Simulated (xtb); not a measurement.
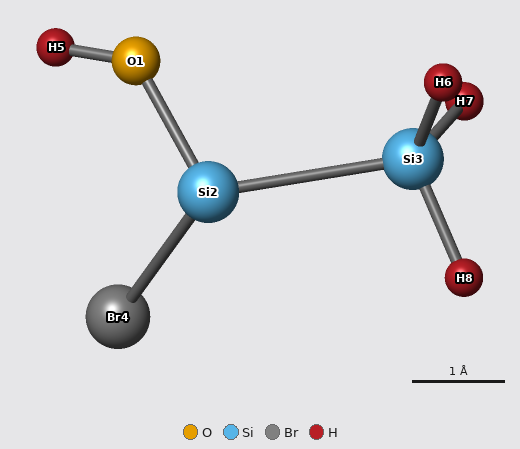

The input geometry (ball-and-stick view, seen at a tilt; atoms are numbered from 1 in the order of the input).

# Si$_{2}$H$_{4}$BrO: property calculation

The run: property calculation of Si$_{2}$H$_{4}$BrO, multiplicity 2, SMILES O[Si]([SiH3])Br. Method and program: GFN2-xTB, GBSA solvent chcl3 (xtb 6.7.1).

### Input file (in.coord)
```
$coord angs
     0.4714620     1.8777550     0.0424580  O
    -0.5726060     0.6780050     0.5118170  Si
     0.4236690    -1.3248760     0.1627720  Si
    -2.4257460     1.2041950    -0.7850030  Br
     0.2629240     2.7608090    -0.3627290  H
     1.5091730    -1.3891940     1.1593420  H
     0.9711920    -1.6467140    -1.1817390  H
    -0.5904190    -2.2611480     0.4763690  H
$end
```

### File .CHRG
```
0
```

### File .UHF
```
1
```

Command:
```bash
xtb in.coord --fod --gfn 2 --gbsa chcl3 --cma --parallel 1 | tee xtb.out
```

### The program's output
```
* xtb version 6.7.1
   ID    Z sym.   atoms
    1    8 O      1
    2   14 Si     2, 3
    3   35 Br     4
    4    1 H      5-8

           -------------------------------------------------
          |                Calculation Setup                |
           -------------------------------------------------

          program call               : xtb in.coord --fod --gfn 2 --gbsa chcl3 --cma --parallel 1
          coordinate file            : in.coord
          omp threads                :                     1

           -------------------------------------------------
          |                 G F N 2 - x T B                 |
           -------------------------------------------------

      * Hamiltonian:
        H0-scaling (s, p, d)           1.850000    2.230000    2.230000
        zeta-weighting                 0.500000
      * Dispersion:
        s8                             2.700000
        a1                             0.520000
        a2                             5.000000
        s9                             5.000000
      * Repulsion:
        kExp                           1.500000    1.000000
        rExp                           1.000000
      * Coulomb:
        alpha                          2.000000
        third order                    shell-resolved
        anisotropic                    true
        a3                             3.000000
        a5                             4.000000
        cn-shift                       1.200000
        cn-exp                         4.000000
        max-rad                        5.000000

      * Solvation model:               GBSA
        Solvent                        chcl3
        Parameter file                 internal GFN2-xTB/GBSA
        Dielectric constant                4.8100E+00
        Reference state                gsolv [1 M gas/solution]
        Free energy shift                  4.1068E-03 Eh       2.5771E+00 kcal/mol
        Temperature                        2.9815E+02 K
        Density                            1.4900E+00 kg/L
        Solvent mass                       1.1938E+02 g/mol
        Interaction kernel             Still
        Born radius scaling (c1)           1.3539E+00
        Born radii integrator          GBOBC
        Born offset                        1.4626E-02 a0       2.7639E-02 AA
        H-bond correction              false
        Ion screening                  false
        Surface tension                    1.0000E-05 Eh       1.5569E+01 dyn/cm
        Grid points                               230 per atom

          ...................................................
          :                      SETUP                      :
          :.................................................:
          :  # basis functions                  38          :
          :  # atomic orbitals                  35          :
          :  # shells                           15          :
          :  # electrons                        25          :
          :  max. iterations                   250          :
          :  Hamiltonian                  GFN2-xTB          :
          :  restarted?                      false          :
          :  GBSA solvation                   true          :
          :  PC potential                    false          :
          :  electronic temp.         5000.0000000     K    :
          :  accuracy                    1.0000000          :
          :  -> integral cutoff          0.2500000E+02      :
          :  -> integral neglect         0.1000000E-07      :
          :  -> SCF convergence          0.1000000E-05 Eh   :
          :  -> wf. convergence          0.1000000E-03 e    :
          :  Broyden damping             0.4000000          :
          :  net charge                          0          :
          :  unpaired electrons                  1          :
          ...................................................

 iter      E             dE          RMSdq      gap      omega  full diag
   1    -13.6969376 -0.136969E+02  0.793E+00    2.24       0.0  T
   2    -13.7569623 -0.600246E-01  0.394E+00    2.23       1.0  T
   3    -13.7574985 -0.536269E-03  0.233E+00    2.42       1.0  T
   4    -13.7593984 -0.189987E-02  0.123E+00    2.42       1.0  T
   5    -13.7619419 -0.254350E-02  0.756E-01    2.49       1.0  T
   6    -13.7617838  0.158069E-03  0.488E-01    2.46       1.0  T
   7    -13.7623808 -0.596930E-03  0.362E-01    2.47       1.0  T
   8    -13.7626243 -0.243565E-03  0.195E-01    2.48       1.0  T
   9    -13.7626298 -0.543800E-05  0.147E-01    2.48       1.0  T
  10    -13.7626607 -0.309373E-04  0.963E-02    2.47       1.0  T
  11    -13.7627017 -0.409633E-04  0.225E-02    2.48       1.6  T
  12    -13.7627022 -0.501833E-06  0.875E-03    2.48       4.0  T
  13    -13.7627024 -0.233486E-06  0.374E-03    2.48       9.4  T
  14    -13.7627024 -0.156147E-07  0.128E-03    2.48      27.6  T
  15    -13.7627024  0.198531E-09  0.788E-04    2.48      44.9  T
  16    -13.7627024 -0.205619E-08  0.205E-04    2.48     172.7  T

   *** convergence criteria satisfied after 16 iterations ***

         #    Occupation            Energy/Eh            Energy/eV
      -------------------------------------------------------------
         1        2.0000           -0.8372901             -22.7838
       ...           ...                  ...                  ...
         7        1.9995           -0.4725720             -12.8593
         8        1.9968           -0.4418033             -12.0221
         9        1.9965           -0.4404525             -11.9853
        10        1.9816           -0.4140035             -11.2656
        11        1.9792           -0.4120304             -11.2119
        12        1.9686           -0.4052902             -11.0285
        13        1.0094           -0.3115925              -8.4789 (HOMO)
        14        0.0424           -0.2205557              -6.0016 (LUMO)
        15        0.0196           -0.2079601              -5.6589
        16        0.0039           -0.1823534              -4.9621
        17        0.0022           -0.1731623              -4.7120
        18        0.0004           -0.1457582              -3.9663
       ...           ...                  ...                  ...
        35                          0.9585147              26.0825
      -------------------------------------------------------------
                  HL-Gap            0.0910368 Eh            2.4772 eV
             Fermi-level           -0.3104770 Eh           -8.4485 eV

 SCC (total)                   0 d,  0 h,  0 min,  0.007 sec
 SCC setup                      ...        0 min,  0.000 sec (  2.611%)
 Dispersion                     ...        0 min,  0.000 sec (  0.394%)
 classical contributions        ...        0 min,  0.000 sec (  0.133%)
 integral evaluation            ...        0 min,  0.001 sec ( 13.584%)
 iterations                     ...        0 min,  0.004 sec ( 57.529%)
 molecular gradient             ...        0 min,  0.002 sec ( 24.274%)
 printout                       ...        0 min,  0.000 sec (  1.359%)

         :::::::::::::::::::::::::::::::::::::::::::::::::::::
         ::                     SUMMARY                     ::
         :::::::::::::::::::::::::::::::::::::::::::::::::::::
         :: total energy             -13.697075363081 Eh    ::
         :: total w/o Gsasa/hb       -13.691918452052 Eh    ::
         :: gradient norm              0.054997457551 Eh/a0 ::
         :: HOMO-LUMO gap              2.477237192492 eV    ::
         ::.................................................::
         :: SCC energy               -13.762696452095 Eh    ::
         :: -> isotropic ES            0.052329883922 Eh    ::
         :: -> anisotropic ES         -0.001065941758 Eh    ::
         :: -> anisotropic XC         -0.004810345015 Eh    ::
         :: -> dispersion             -0.006069400380 Eh    ::
         :: -> Gsolv                  -0.009320359676 Eh    ::
         ::    -> Gelec               -0.004163448647 Eh    ::
         ::    -> Gsasa               -0.009263705804 Eh    ::
         ::    -> Ghb                  0.000000000000 Eh    ::
         ::    -> Gshift               0.004106794775 Eh    ::
         :: repulsion energy           0.065621089014 Eh    ::
         :: add. restraining           0.000000000000 Eh    ::
         :: total charge               0.000000000015 e     ::
         :::::::::::::::::::::::::::::::::::::::::::::::::::::

           -------------------------------------------------
          |                Property Printout                |
           -------------------------------------------------

    * Orbital Energies and Occupations

         #    Occupation            Energy/Eh            Energy/eV
      -------------------------------------------------------------
         1        2.0000           -0.8372901             -22.7838
         2        2.0000           -0.7683127             -20.9069
         3        2.0000           -0.7032125             -19.1354
         4        2.0000           -0.6266433             -17.0518
         5        2.0000           -0.5422359             -14.7550
         6        1.9999           -0.4920203             -13.3886
         7        1.9995           -0.4725720             -12.8593
         8        1.9968           -0.4418033             -12.0221
         9        1.9965           -0.4404525             -11.9853
        10        1.9816           -0.4140035             -11.2656
        11        1.9792           -0.4120304             -11.2119
        12        1.9686           -0.4052902             -11.0285
        13        1.0094           -0.3115925              -8.4789 (HOMO)
        14        0.0424           -0.2205557              -6.0016 (LUMO)
        15        0.0196           -0.2079601              -5.6589
        16        0.0039           -0.1823534              -4.9621
        17        0.0022           -0.1731623              -4.7120
        18        0.0004           -0.1457582              -3.9663
        19        0.0000           -0.0906715              -2.4673
        20        0.0000           -0.0874171              -2.3787
        21        0.0000           -0.0732007              -1.9919
        22                          0.0054627               0.1486
        23                          0.0142998               0.3891
        24                          0.0328276               0.8933
       ...                                ...                  ...
        35                          0.9585147              26.0825
      -------------------------------------------------------------
                  HL-Gap            0.0910368 Eh            2.4772 eV
             Fermi-level           -0.3104770 Eh           -8.4485 eV

     #   Z          covCN         q      C6AA      α(0)
     1   8 O        1.570    -0.498    22.898     6.457
     2  14 Si       2.544     0.465   176.985    29.176
     3  14 Si       3.710     0.381   100.088    19.157
     4  35 Br       0.820    -0.353   194.738    22.499
     5   1 H        0.801     0.320     0.666     1.282
     6   1 H        0.915    -0.123     6.429     3.966
     7   1 H        0.911    -0.085     5.056     3.517
     8   1 H        0.928    -0.108     5.831     3.776

 Mol. C6AA /au·bohr⁶  :       2451.098237
 Mol. C8AA /au·bohr⁸  :     125229.542522
 Mol. α(0) /au        :         89.830128

NFOD :     0.2910

 Loewdin FODpop      n(s)   n(p)   n(d)
     1O     0.0086   0.001  0.008  0.000
     2Si    0.1288   0.005  0.101  0.023
     3Si    0.0739   0.001  0.045  0.028
     4Br    0.0664   0.000  0.061  0.005
     5H     0.0012   0.001  0.000  0.000
     6H     0.0041   0.004  0.000  0.000
     7H     0.0046   0.005  0.000  0.000
     8H     0.0034   0.003  0.000  0.000

Wiberg/Mayer (AO) data.
largest (>0.10) Wiberg bond orders for each atom

 ---------------------------------------------------------------------------
     #   Z sym  total        # sym  WBO       # sym  WBO       # sym  WBO
 ---------------------------------------------------------------------------
     1   8 O    2.157 --     2 Si   1.225     5 H    0.862
     2  14 Si   3.079 --     1 O    1.225     4 Br   0.901     3 Si   0.861
     3  14 Si   3.630 --     8 H    0.899     6 H    0.891     7 H    0.888
                             2 Si   0.861
     4  35 Br   1.002 --     2 Si   0.901
     5   1 H    0.896 --     1 O    0.862
     6   1 H    0.976 --     3 Si   0.891
     7   1 H    0.982 --     3 Si   0.888
     8   1 H    0.981 --     3 Si   0.899
 ---------------------------------------------------------------------------

Topologies differ in total number of bonds
Writing topology from bond orders to xtbtopo.mol

molecular dipole:
                 x           y           z       tot (Debye)
 q only:        0.850      -0.379      -0.421
   full:        1.584      -0.577      -0.165       4.305
molecular quadrupole (traceless):
                xx          xy          yy          xz          yz          zz
 q only:      -10.880       5.952       4.997       1.780      -0.514       5.883
  q+dip:      -18.845       9.478       9.363       2.041      -1.604       9.482
   full:      -17.915       9.419       9.825       0.933      -1.929       8.090

 cube_pthr     :   0.050
 cube_step     :   0.400
 cube_boundoffset     :   3.000
 non-zero P (%):   0.135   nmat:       1
 Grid Boundaries (x y z) :
   5.7740646945677971        6.4750077742815826        5.2364606360780730
  -9.6627546004229821       -7.7130329761700702       -4.7230453534350723
 Total # of points       35100
 writing fod.cub
 N    (numint) :  0.063
cpu  time for cube

           -------------------------------------------------
          | TOTAL ENERGY              -13.697075363081 Eh   |
          | GRADIENT NORM               0.054997457551 Eh/α |
          | HOMO-LUMO GAP               2.477237192492 eV   |
           -------------------------------------------------

------------------------------------------------------------------------
------------------------------------------------------------------------
 total:
 *  cpu-time:     0 d,  0 h,  0 min,  0.052 sec
 * ratio c/w:     1.000 speedup
 SCF:
 *  cpu-time:     0 d,  0 h,  0 min,  0.008 sec
 * ratio c/w:     1.000 speedup
```

### File fod
```
0.00856302
    0.12877983
    0.07390857
    0.06642774
    0.00124392
    0.00412562
    0.00461225
    0.00336710
```

### Standard error
```
normal termination of xtb
```

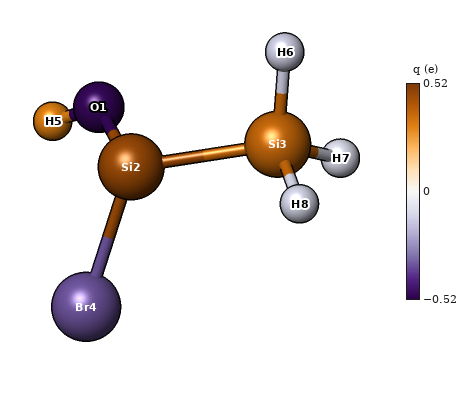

Mulliken charges, as the colour of each atom (ball-and-stick view, seen at a tilt; atoms are numbered from 1 in the order of the input). By element: O −0.50, Si +0.38 to +0.46, Br −0.35 and H −0.12 to +0.32 e.

### Results in brief

```csv
quantity,value
outcome,converged
electrons treated,25
total energy,−13.697075 hartree
dispersion energy,−0.006069 hartree
solvation energy,−0.009320 hartree
basis functions,38
dipole moment,4.31 D
hardware,"1 thread of Intel Xeon (Sapphire Rapids), 192 GiB of memory available, shared host"
peak memory,0.068 GiB
```
